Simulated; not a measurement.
# Where Sr sits on Pt(100)

Sr atoms on one face of a Pt(100) slab of four planes, one for every four atoms of the outermost plane. The atoms were relaxed with PBE with D3(BJ) dispersion. Deeper planes are drawn paler.

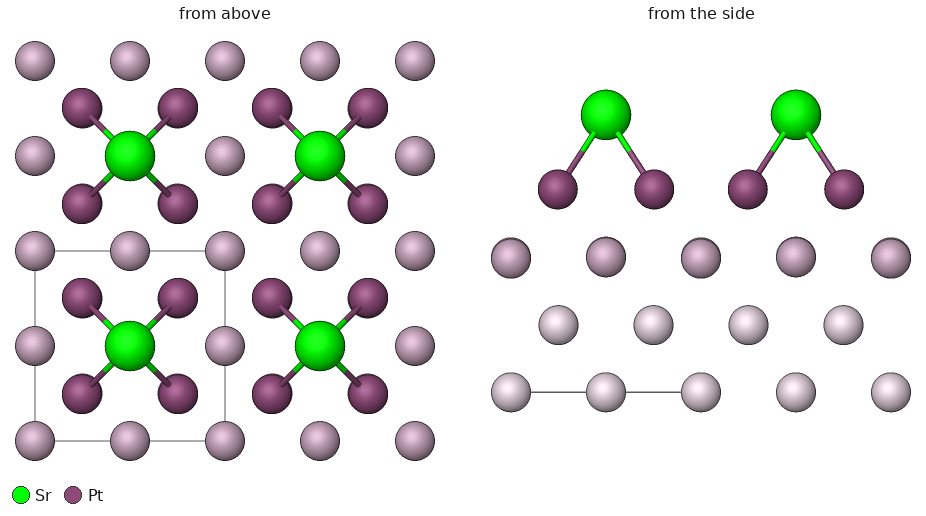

Each Sr sits in a hollow between four atoms, 2.17 Å above the outermost plane of Pt, with Sr–Pt distances of 2.95 Å. Whether another site would be lower in energy isn't told by this run.

Run time: 4.8 min on 4 threads of Arm Neoverse V2, shared host (relaxation of atoms and DOS, PBE-D3(BJ), SrPt16, 17 atoms, k-mesh 6×6×1, cutoff 420 eV).
